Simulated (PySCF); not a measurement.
# C₃H₈BOP: core binding energies at several levels of theory, part 2 of 4

PySCF 2.14.0. Atoms count from 0.

**5. Core holes by ΔSCF: PBE0, X2C**

What the job is given:

```
{"job": {"kind": "xps", "xc": "PBE0"}, "charge": 0, "multiplicity": 1}
O      1.497599    -0.977769     1.630991
B      0.882334    -0.470909     0.531170
P      1.898543    -0.100933    -1.091387
C     -0.663036    -0.330808     0.581108
C     -1.494090    -0.393232    -0.686675
C     -1.356256     0.900973     0.023176
H      2.454200    -1.045279     1.558111
H      1.252399     1.113778    -1.460317
H      3.011125     0.537146    -0.463374
H     -1.132849    -0.757582     1.474460
H     -0.967899    -0.530733    -1.636626
H     -2.450579    -0.919529    -0.632574
H     -2.214140     1.280198     0.584550
H     -0.736400     1.682913    -0.424591
```

With the program's defaults for keys left out, this is: delta-SCF UKS PBE0, pcX-2 on the ionised atom, pcseg-1 elsewhere, spin-free X2C.

Log:

```text
ground state, core basis on atom 0 (O), 159 functions
  cycle   1  E = -560.93815380  |g| = 6.73e-01
  cycle   2  E = -560.81937168  |g| = 1.06e+00
  cycle   3  E = -561.02439496  |g| = 9.85e-02
  cycle   4  E = -561.02636429  |g| = 3.93e-02
  cycle   5  E = -561.02674955  |g| = 8.03e-03
  cycle   6  E = -561.02676631  |g| = 1.76e-03
  cycle   7  E = -561.02676857  |g| = 4.33e-04
  E(ground) = -561.02702345 Eh
hole in O 1s of atom 0
  cycle   1  E = -540.42862141  |g| = 2.23e+00
  cycle   2  E = -540.18367523  |g| = 2.03e+00
  cycle   3  E = -541.19673505  |g| = 3.31e-01
  cycle   4  E = -541.22142323  |g| = 1.92e-01
  cycle   5  E = -541.24399106  |g| = 2.59e-02
  cycle   6  E = -541.24429657  |g| = 6.98e-03
  cycle   7  E = -541.24432684  |g| = 1.77e-03
  cycle   8  E = -541.24433021  |g| = 7.37e-04
  cycle   9  E = -541.24433044  |g| = 2.78e-04
  E(ion) = -541.24463561 Eh   <S^2> = 0.7578   hole on atom = 1.000   binding energy = 538.306 eV
ground state, core basis on atom 1 (B), 159 functions
  cycle   1  E = -560.99486381  |g| = 6.37e-02
  cycle   2  E = -560.99430281  |g| = 7.20e-02
  cycle   3  E = -560.99521876  |g| = 1.53e-02
  cycle   4  E = -560.99526060  |g| = 2.87e-03
  cycle   5  E = -560.99526186  |g| = 2.56e-04
  E(ground) = -560.99556921 Eh
hole in B 1s of atom 1
  cycle   1  E = -553.37081154  |g| = 1.18e+00
  cycle   2  E = -552.30248234  |g| = 1.71e+00
  cycle   3  E = -553.69895441  |g| = 3.82e-01
  cycle   4  E = -553.77566269  |g| = 1.94e-01
  cycle   5  E = -553.79217197  |g| = 9.20e-02
  cycle   6  E = -553.79535990  |g| = 1.54e-02
  cycle   7  E = -553.79548966  |g| = 5.19e-03
  cycle   8  E = -553.79551007  |g| = 2.21e-03
  cycle   9  E = -553.79551633  |g| = 1.04e-03
  cycle  10  E = -553.79551911  |g| = 5.06e-04
  cycle  11  E = -553.79551899  |g| = 2.57e-04
  E(ion) = -553.79577490 Eh   <S^2> = 0.7736   hole on atom = 1.000   binding energy = 195.916 eV
ground state, core basis on atom 2 (P), 170 functions
  cycle   1  E = -561.09228637  |g| = 2.42e-01
  cycle   2  E = -561.09236206  |g| = 2.43e-02
  cycle   3  E = -561.09235612  |g| = 1.83e-02
  cycle   4  E = -561.09240095  |g| = 7.19e-03
  cycle   5  E = -561.09241041  |g| = 5.66e-04
  cycle   6  E = -561.09241026  |g| = 1.22e-04
  E(ground) = -561.09309064 Eh
hole in P 1s of atom 2
  cycle   1  E = -481.04392875  |g| = 4.76e+00
  cycle   2  E = -481.52877165  |g| = 1.94e+00
  cycle   3  E = -482.00760800  |g| = 6.02e-01
  cycle   4  E = -482.14836656  |g| = 2.78e-01
  cycle   5  E = -482.17882322  |g| = 9.73e-02
  cycle   6  E = -482.18258852  |g| = 1.47e-02
  cycle   7  E = -482.18267695  |g| = 6.56e-03
  cycle   8  E = -482.18269877  |g| = 1.17e-03
  cycle   9  E = -482.18269992  |g| = 2.04e-04
  E(ion) = -482.18334697 Eh   <S^2> = 0.7518   hole on atom = 1.000   binding energy = 2147.243 eV
hole in P 2p of atom 2
  cycle   1  E = -555.71754738  |g| = 1.36e+00
  cycle   2  E = -555.78662292  |g| = 9.96e-01
  cycle   3  E = -556.07463982  |g| = 2.06e-01
  cycle   4  E = -556.09010493  |g| = 1.15e-01
  cycle   5  E = -556.09472914  |g| = 2.90e-02
  cycle   6  E = -556.09512070  |g| = 7.21e-03
  cycle   7  E = -556.09514588  |g| = 1.36e-03
  cycle   8  E = -556.09514777  |g| = 4.54e-04
  E(ion) = -556.09579018 Eh   <S^2> = 0.7526   hole on atom = 1.002   binding energy = 135.983 eV
  2p3/2 = 135.754 eV   2p1/2 = 136.636 eV
ground state, core basis on atom 3 (C), 159 functions
  cycle   1  E = -560.99936686  |g| = 5.91e-02
  cycle   2  E = -560.99935857  |g| = 1.82e-02
  cycle   3  E = -560.99936050  |g| = 1.78e-02
  cycle   4  E = -560.99943805  |g| = 1.87e-03
  cycle   5  E = -560.99943933  |g| = 3.93e-04
  E(ground) = -560.99981302 Eh
hole in C 1s of atom 3
  cycle   1  E = -549.78627697  |g| = 1.53e+00
  cycle   2  E = -549.21823377  |g| = 1.76e+00
  cycle   3  E = -550.31361829  |g| = 3.03e-01
  cycle   4  E = -550.34784234  |g| = 1.22e-01
  cycle   5  E = -550.35405564  |g| = 3.87e-02
  cycle   6  E = -550.35459435  |g| = 1.13e-02
  cycle   7  E = -550.35465757  |g| = 2.33e-03
  cycle   8  E = -550.35466259  |g| = 8.24e-04
  cycle   9  E = -550.35466396  |g| = 3.28e-04
  E(ion) = -550.35501665 Eh   <S^2> = 0.7637   hole on atom = 1.000   binding energy = 289.660 eV
ground state, core basis on atom 4 (C), 159 functions
  cycle   1  E = -560.99964731  |g| = 5.88e-02
  cycle   2  E = -560.99962956  |g| = 1.69e-02
  cycle   3  E = -560.99962496  |g| = 1.73e-02
  cycle   4  E = -560.99969587  |g| = 9.89e-04
  cycle   5  E = -560.99969608  |g| = 2.19e-04
  E(ground) = -560.99981822 Eh
hole in C 1s of atom 4
  cycle   1  E = -549.77012793  |g| = 1.52e+00
  cycle   2  E = -549.31935039  |g| = 1.68e+00
  cycle   3  E = -550.30260078  |g| = 2.71e-01
  cycle   4  E = -550.32974463  |g| = 9.20e-02
  cycle   5  E = -550.33300029  |g| = 3.54e-02
  cycle   6  E = -550.33349137  |g| = 8.46e-03
  cycle   7  E = -550.33352544  |g| = 2.87e-03
  cycle   8  E = -550.33353278  |g| = 1.05e-03
  cycle   9  E = -550.33353403  |g| = 5.74e-04
  cycle  10  E = -550.33353357  |g| = 1.75e-04
  E(ion) = -550.33368247 Eh   <S^2> = 0.7640   hole on atom = 1.000   binding energy = 290.240 eV
```

Wall time 58 s (1 thread of Arm Neoverse V1, shared host); peak memory 0.73 GiB.

The holes in one table. −ε is the ground-state orbital energy:

```csv
hole,stands for,environment,ΔSCF (eV; 2p as the shell's mean),−ε (eV),⟨S²⟩
O1s on O0,O0,"oxygen bonded to B, H",538.31,523.7,0.758
B1s on B1,B1,"boron bonded to C, O, P",195.92,185.4,0.774
P1s on P2,P2,"phosphorus bonded to B, 2 H",2147.24,2106.1,0.752
P2p on P2,P2,"phosphorus bonded to B, 2 H",136.05,128.6,0.753
C1s on C3,C3,three-membered-ring carbon,289.66,278.1,0.764
C1s on C4,"C4, C5",three-membered-ring carbon,290.24,278.6,0.764
```

Each hole run stands for the others of its class of like atoms.

With the spin-orbit splitting: P2 2p3/2 135.75, 2p1/2 136.64 eV. The table gives each 2p level as the mean over the whole 2p shell (two parts 2p3/2, one part 2p1/2), which differs a little from the single hole in the log.

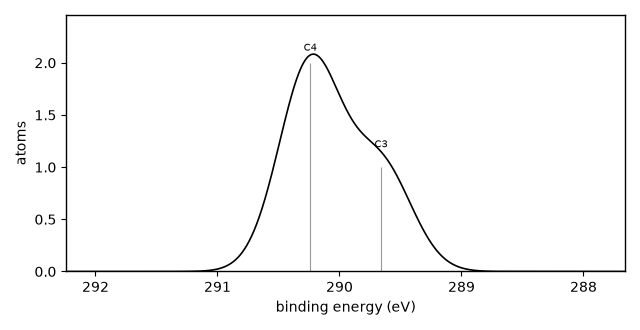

The C1s photoelectron lines, weighted by the number of atoms. Lines are broadened to a width of 0.60 eV (Gaussian).

**6. X-ray photoelectron lines: PBE, X2C**

Same as in step 5 but for these lines:

```diff
@@ -1,2 +1,2 @@
-{"job": {"kind": "xps", "xc": "PBE0"}, "charge": 0, "multiplicity": 1}
+{"job": {"kind": "xps", "xc": "PBE"}, "charge": 0, "multiplicity": 1}
 O      1.497599    -0.977769     1.630991
```

Method: delta-SCF UKS PBE, pcX-2 on the ionised atom, pcseg-1 elsewhere, spin-free X2C.

Log:

```text
ground state, core basis on atom 0 (O), 159 functions
  cycle   1  E = -560.83533172  |g| = 8.29e-01
  cycle   2  E = -560.31941144  |g| = 1.78e+00
  cycle   3  E = -560.95963945  |g| = 2.48e-01
  cycle   4  E = -560.97323184  |g| = 9.45e-02
  cycle   5  E = -560.97536312  |g| = 2.44e-02
  cycle   6  E = -560.97553610  |g| = 6.65e-03
  cycle   7  E = -560.97554723  |g| = 1.89e-03
  cycle   8  E = -560.97554816  |g| = 6.13e-04
  cycle   9  E = -560.97554815  |g| = 2.20e-04
  E(ground) = -560.97589415 Eh
hole in O 1s of atom 0
  cycle   1  E = -540.38575576  |g| = 2.25e+00
  cycle   2  E = -537.65246916  |g| = 2.88e+00
  cycle   3  E = -540.78536493  |g| = 8.08e-01
  cycle   4  E = -541.02163380  |g| = 5.43e-01
  cycle   5  E = -541.18676151  |g| = 1.79e-01
  cycle   6  E = -541.20237719  |g| = 5.75e-02
  cycle   7  E = -541.20451373  |g| = 1.50e-02
  cycle   8  E = -541.20461876  |g| = 5.45e-03
  cycle   9  E = -541.20463248  |g| = 1.43e-03
  cycle  10  E = -541.20463411  |g| = 5.41e-04
  cycle  11  E = -541.20463416  |g| = 1.61e-04
  E(ion) = -541.20505135 Eh   <S^2> = 0.7563   hole on atom = 1.000   binding energy = 537.992 eV
ground state, core basis on atom 1 (B), 159 functions
  cycle   1  E = -560.94397699  |g| = 7.23e-02
  cycle   2  E = -560.94240648  |g| = 1.02e-01
  cycle   3  E = -560.94423267  |g| = 2.99e-02
  cycle   4  E = -560.94438962  |g| = 7.78e-03
  cycle   5  E = -560.94440744  |g| = 8.53e-04
  cycle   6  E = -560.94440868  |g| = 3.02e-04
  E(ground) = -560.94481845 Eh
hole in B 1s of atom 1
  cycle   1  E = -553.33484009  |g| = 1.19e+00
  cycle   2  E = -551.31913790  |g| = 2.14e+00
  cycle   3  E = -553.59509414  |g| = 4.99e-01
  cycle   4  E = -553.63313979  |g| = 4.91e-01
  cycle   5  E = -553.75629919  |g| = 1.55e-01
  cycle   6  E = -553.76462084  |g| = 4.91e-02
  cycle   7  E = -553.76558710  |g| = 2.30e-02
  cycle   8  E = -553.76587727  |g| = 6.58e-03
  cycle   9  E = -553.76589891  |g| = 1.51e-03
  cycle  10  E = -553.76590213  |g| = 6.15e-04
  cycle  11  E = -553.76590192  |g| = 1.95e-04
  E(ion) = -553.76623834 Eh   <S^2> = 0.7727   hole on atom = 1.000   binding energy = 195.339 eV
ground state, core basis on atom 2 (P), 170 functions
  cycle   1  E = -561.04201641  |g| = 3.10e-01
  cycle   2  E = -561.04206477  |g| = 4.11e-02
  cycle   3  E = -561.04187032  |g| = 4.32e-02
  cycle   4  E = -561.04217078  |g| = 1.96e-02
  cycle   5  E = -561.04224347  |g| = 2.75e-03
  cycle   6  E = -561.04224478  |g| = 7.01e-04
  cycle   7  E = -561.04224512  |g| = 1.51e-04
  E(ground) = -561.04312062 Eh
hole in P 1s of atom 2
  cycle   1  E = -481.03179922  |g| = 4.79e+00
  cycle   2  E = -478.33490919  |g| = 3.05e+00
  cycle   3  E = -467.10864157  |g| = 3.54e+00
  cycle   4  E = -482.07576902  |g| = 4.30e-01
  cycle   5  E = -481.96754610  |g| = 6.55e-01
  cycle   6  E = -482.16513723  |g| = 1.85e-01
  cycle   7  E = -482.17959219  |g| = 2.61e-02
  cycle   8  E = -482.17975809  |g| = 1.68e-02
  cycle   9  E = -482.17989870  |g| = 4.33e-03
  cycle  10  E = -482.17990846  |g| = 6.63e-04
  cycle  11  E = -482.17990900  |g| = 2.47e-04
  E(ion) = -482.18074897 Eh   <S^2> = 0.7513   hole on atom = 1.000   binding energy = 2145.954 eV
hole in P 2p of atom 2
  cycle   1  E = -555.67911817  |g| = 1.38e+00
  cycle   2  E = -553.43536905  |g| = 1.98e+00
  cycle   3  E = -555.60884805  |g| = 8.51e-01
  cycle   4  E = -556.04346462  |g| = 1.54e-01
  cycle   5  E = -556.05284837  |g| = 1.28e-01
  cycle   6  E = -556.05804593  |g| = 7.09e-02
  cycle   7  E = -556.06009484  |g| = 1.47e-02
  cycle   8  E = -556.06020377  |g| = 4.02e-03
  cycle   9  E = -556.06021249  |g| = 1.09e-03
  cycle  10  E = -556.06021325  |g| = 4.34e-04
  E(ion) = -556.06104524 Eh   <S^2> = 0.7516   hole on atom = 1.002   binding energy = 135.569 eV
  2p3/2 = 135.350 eV   2p1/2 = 136.243 eV
ground state, core basis on atom 3 (C), 159 functions
  cycle   1  E = -560.94821060  |g| = 7.38e-02
  cycle   2  E = -560.94805820  |g| = 3.17e-02
  cycle   3  E = -560.94797979  |g| = 3.70e-02
  cycle   4  E = -560.94831554  |g| = 7.25e-03
  cycle   5  E = -560.94832632  |g| = 9.22e-04
  cycle   6  E = -560.94832749  |g| = 2.66e-04
  E(ground) = -560.94880623 Eh
hole in C 1s of atom 3
  cycle   1  E = -549.74683849  |g| = 1.54e+00
  cycle   2  E = -548.39366819  |g| = 2.25e+00
  cycle   3  E = -550.22522578  |g| = 4.27e-01
  cycle   4  E = -550.27424496  |g| = 2.78e-01
  cycle   5  E = -550.31355542  |g| = 8.45e-02
  cycle   6  E = -550.31608183  |g| = 3.44e-02
  cycle   7  E = -550.31662791  |g| = 4.99e-03
  cycle   8  E = -550.31664047  |g| = 2.11e-03
  cycle   9  E = -550.31664299  |g| = 5.33e-04
  cycle  10  E = -550.31664300  |g| = 1.79e-04
  E(ion) = -550.31708003 Eh   <S^2> = 0.7611   hole on atom = 1.000   binding energy = 289.304 eV
ground state, core basis on atom 4 (C), 159 functions
  cycle   1  E = -560.94885159  |g| = 7.30e-02
  cycle   2  E = -560.94875858  |g| = 2.54e-02
  cycle   3  E = -560.94863066  |g| = 3.40e-02
  cycle   4  E = -560.94890736  |g| = 2.11e-03
  cycle   5  E = -560.94890909  |g| = 5.65e-04
  cycle   6  E = -560.94890910  |g| = 1.09e-04
  E(ground) = -560.94905405 Eh
hole in C 1s of atom 4
  cycle   1  E = -549.73228957  |g| = 1.53e+00
  cycle   2  E = -548.28547960  |g| = 2.26e+00
  cycle   3  E = -550.22415981  |g| = 3.86e-01
  cycle   4  E = -550.26791687  |g| = 2.59e-01
  cycle   5  E = -550.28938075  |g| = 1.34e-01
  cycle   6  E = -550.29660496  |g| = 1.75e-02
  cycle   7  E = -550.29679141  |g| = 4.92e-03
  cycle   8  E = -550.29680569  |g| = 2.08e-03
  cycle   9  E = -550.29680806  |g| = 9.87e-04
  cycle  10  E = -550.29680883  |g| = 3.35e-04
  E(ion) = -550.29697498 Eh   <S^2> = 0.7611   hole on atom = 1.000   binding energy = 289.858 eV
```

It took 32 s on 1 thread of Arm Neoverse V1, shared host; peak memory 0.6 GiB.

The holes in one table. −ε is the ground-state orbital energy:

```csv
hole,stands for,environment,ΔSCF (eV; 2p as the shell's mean),−ε (eV),⟨S²⟩
O1s on O0,O0,"oxygen bonded to B, H",537.99,511.3,0.756
B1s on B1,B1,"boron bonded to C, O, P",195.34,177.7,0.773
P1s on P2,P2,"phosphorus bonded to B, 2 H",2145.95,2081.0,0.751
P2p on P2,P2,"phosphorus bonded to B, 2 H",135.65,122.5,0.752
C1s on C3,C3,three-membered-ring carbon,289.30,268.9,0.761
C1s on C4,"C4, C5",three-membered-ring carbon,289.86,269.3,0.761
```

Each hole run stands for the others of its class of like atoms.

With the spin-orbit splitting: P2 2p3/2 135.35, 2p1/2 136.24 eV. The table gives each 2p level as the mean over the whole 2p shell (two parts 2p3/2, one part 2p1/2), which differs a little from the single hole in the log.

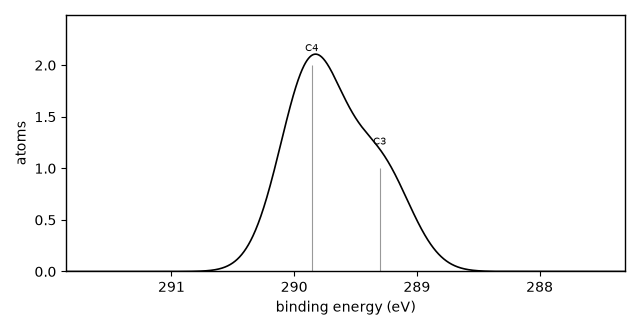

The C1s photoelectron lines, weighted by the number of atoms. Lines are broadened to a width of 0.60 eV (Gaussian).

**7. Core-electron binding energies: HF, X2C**

Same as in step 6 but for these lines:

```diff
@@ -1,2 +1,2 @@
-{"job": {"kind": "xps", "xc": "PBE"}, "charge": 0, "multiplicity": 1}
+{"job": {"kind": "xps", "xc": "HF"}, "charge": 0, "multiplicity": 1}
 O      1.497599    -0.977769     1.630991
```

Level: delta-SCF UKS HF, pcX-2 on the ionised atom, pcseg-1 elsewhere, spin-free X2C.

Log:

```text
ground state, core basis on atom 0 (O), 159 functions
  cycle   1  E = -559.27662205  |g| = 5.82e-01
  cycle   2  E = -559.35689925  |g| = 3.19e-01
  cycle   3  E = -559.37540637  |g| = 7.54e-02
  cycle   4  E = -559.37738284  |g| = 1.23e-02
  cycle   5  E = -559.37746886  |g| = 3.80e-03
  cycle   6  E = -559.37748006  |g| = 1.39e-03
  cycle   7  E = -559.37748143  |g| = 4.12e-04
  E(ground) = -559.37748143 Eh
hole in O 1s of atom 0
  cycle   1  E = -538.78317489  |g| = 2.20e+00
  cycle   2  E = -539.32236955  |g| = 1.12e+00
  cycle   3  E = -539.58694491  |g| = 9.84e-02
  cycle   4  E = -539.58984035  |g| = 2.10e-02
  cycle   5  E = -539.59019337  |g| = 1.14e-02
  cycle   6  E = -539.59032220  |g| = 4.46e-03
  cycle   7  E = -539.59034530  |g| = 1.39e-03
  cycle   8  E = -539.59034780  |g| = 4.68e-04
  E(ion) = -539.59034780 Eh   <S^2> = 0.7676   hole on atom = 1.000   binding energy = 538.435 eV
ground state, core basis on atom 1 (B), 159 functions
  cycle   1  E = -559.34416751  |g| = 4.02e-02
  cycle   2  E = -559.34435664  |g| = 2.16e-02
  cycle   3  E = -559.34443628  |g| = 3.39e-03
  cycle   4  E = -559.34443889  |g| = 4.41e-04
  E(ground) = -559.34443889 Eh
hole in B 1s of atom 1
  cycle   1  E = -551.71018000  |g| = 1.16e+00
  cycle   2  E = -551.93566193  |g| = 6.27e-01
  cycle   3  E = -552.10805647  |g| = 1.52e-01
  cycle   4  E = -552.11971037  |g| = 3.13e-02
  cycle   5  E = -552.12060755  |g| = 1.58e-02
  cycle   6  E = -552.12104657  |g| = 8.34e-03
  cycle   7  E = -552.12121401  |g| = 4.64e-03
  cycle   8  E = -552.12127350  |g| = 2.79e-03
  cycle   9  E = -552.12130579  |g| = 1.44e-03
  cycle  10  E = -552.12131630  |g| = 7.27e-04
  cycle  11  E = -552.12131861  |g| = 4.42e-04
  E(ion) = -552.12131861 Eh   <S^2> = 0.7875   hole on atom = 1.000   binding energy = 196.551 eV
ground state, core basis on atom 2 (P), 170 functions
  cycle   1  E = -559.44240318  |g| = 8.38e-02
  cycle   2  E = -559.44256818  |g| = 7.25e-03
  cycle   3  E = -559.44257659  |g| = 2.42e-03
  cycle   4  E = -559.44257797  |g| = 9.09e-04
  cycle   5  E = -559.44257830  |g| = 2.96e-04
  E(ground) = -559.44257830 Eh
hole in P 1s of atom 2
  cycle   1  E = -479.29443481  |g| = 4.68e+00
  cycle   2  E = -480.28956193  |g| = 1.06e+00
  cycle   3  E = -480.40306854  |g| = 1.03e-01
  cycle   4  E = -480.40572178  |g| = 2.69e-02
  cycle   5  E = -480.40601131  |g| = 7.75e-03
  cycle   6  E = -480.40605378  |g| = 3.08e-03
  cycle   7  E = -480.40607071  |g| = 1.78e-03
  cycle   8  E = -480.40607954  |g| = 9.59e-04
  cycle   9  E = -480.40608239  |g| = 4.08e-04
  E(ion) = -480.40608239 Eh   <S^2> = 0.7547   hole on atom = 1.000   binding energy = 2150.693 eV
hole in P 2p of atom 2
  cycle   1  E = -554.07662118  |g| = 1.34e+00
  cycle   2  E = -554.40558107  |g| = 4.56e-01
  cycle   3  E = -554.44395704  |g| = 3.54e-02
  cycle   4  E = -554.44459879  |g| = 1.98e-02
  cycle   5  E = -554.44483299  |g| = 8.00e-03
  cycle   6  E = -554.44495331  |g| = 4.57e-03
  cycle   7  E = -554.44501366  |g| = 2.25e-03
  cycle   8  E = -554.44503024  |g| = 9.05e-04
  cycle   9  E = -554.44503232  |g| = 3.25e-04
  E(ion) = -554.44503232 Eh   <S^2> = 0.7652   hole on atom = 1.002   binding energy = 135.990 eV
  2p3/2 = 135.694 eV   2p1/2 = 136.546 eV
ground state, core basis on atom 3 (C), 159 functions
  cycle   1  E = -559.34957313  |g| = 3.03e-02
  cycle   2  E = -559.34969983  |g| = 5.44e-03
  cycle   3  E = -559.34970924  |g| = 2.60e-03
  cycle   4  E = -559.34971128  |g| = 5.37e-04
  cycle   5  E = -559.34971152  |g| = 1.57e-04
  E(ground) = -559.34971152 Eh
hole in C 1s of atom 3
  cycle   1  E = -548.13274799  |g| = 1.51e+00
  cycle   2  E = -548.45237328  |g| = 8.50e-01
  cycle   3  E = -548.69440073  |g| = 1.20e-01
  cycle   4  E = -548.70068832  |g| = 2.54e-02
  cycle   5  E = -548.70126502  |g| = 1.57e-02
  cycle   6  E = -548.70163004  |g| = 9.22e-03
  cycle   7  E = -548.70184389  |g| = 3.65e-03
  cycle   8  E = -548.70187465  |g| = 1.41e-03
  cycle   9  E = -548.70187845  |g| = 4.56e-04
  E(ion) = -548.70187845 Eh   <S^2> = 0.7881   hole on atom = 1.000   binding energy = 289.742 eV
ground state, core basis on atom 4 (C), 159 functions
  cycle   1  E = -559.34897305  |g| = 2.69e-02
  cycle   2  E = -559.34905325  |g| = 4.99e-03
  cycle   3  E = -559.34905948  |g| = 2.42e-03
  cycle   4  E = -559.34906097  |g| = 3.42e-04
  E(ground) = -559.34906097 Eh
hole in C 1s of atom 4
  cycle   1  E = -548.10837754  |g| = 1.50e+00
  cycle   2  E = -548.44468653  |g| = 8.22e-01
  cycle   3  E = -548.66670325  |g| = 1.13e-01
  cycle   4  E = -548.67241681  |g| = 2.46e-02
  cycle   5  E = -548.67306722  |g| = 1.55e-02
  cycle   6  E = -548.67348368  |g| = 9.03e-03
  cycle   7  E = -548.67369824  |g| = 3.47e-03
  cycle   8  E = -548.67372430  |g| = 1.44e-03
  cycle   9  E = -548.67372782  |g| = 4.58e-04
  E(ion) = -548.67372782 Eh   <S^2> = 0.7909   hole on atom = 1.000   binding energy = 290.491 eV
```

Run time: 34 s. Hardware: 1 thread of Arm Neoverse V1, shared host; peak memory 0.55 GiB.

The holes in one table. −ε is the ground-state orbital energy:

```csv
hole,stands for,environment,ΔSCF (eV; 2p as the shell's mean),−ε (eV),⟨S²⟩
O1s on O0,O0,"oxygen bonded to B, H",538.44,560.4,0.768
B1s on B1,B1,"boron bonded to C, O, P",196.55,207.7,0.788
P1s on P2,P2,"phosphorus bonded to B, 2 H",2150.69,2180.9,0.755
P2p on P2,P2,"phosphorus bonded to B, 2 H",135.98,146.0,0.765
C1s on C3,C3,three-membered-ring carbon,289.74,305.2,0.788
C1s on C4,"C4, C5",three-membered-ring carbon,290.49,305.9,0.791
```

Each hole run stands for the others of its class of like atoms.

With the spin-orbit splitting: P2 2p3/2 135.69, 2p1/2 136.55 eV. The table gives each 2p level as the mean over the whole 2p shell (two parts 2p3/2, one part 2p1/2), which differs a little from the single hole in the log.

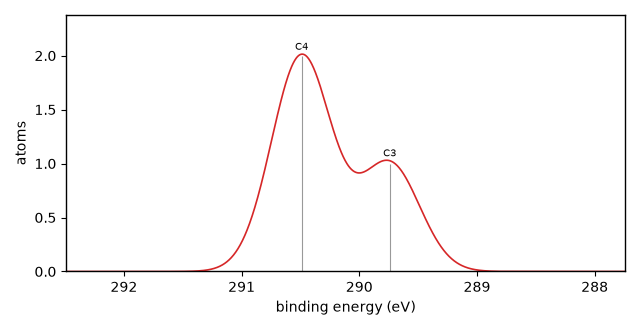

The C1s photoelectron lines, weighted by the number of atoms. Lines are broadened to a width of 0.60 eV (Gaussian).

(Continued in part 3 of 4.)
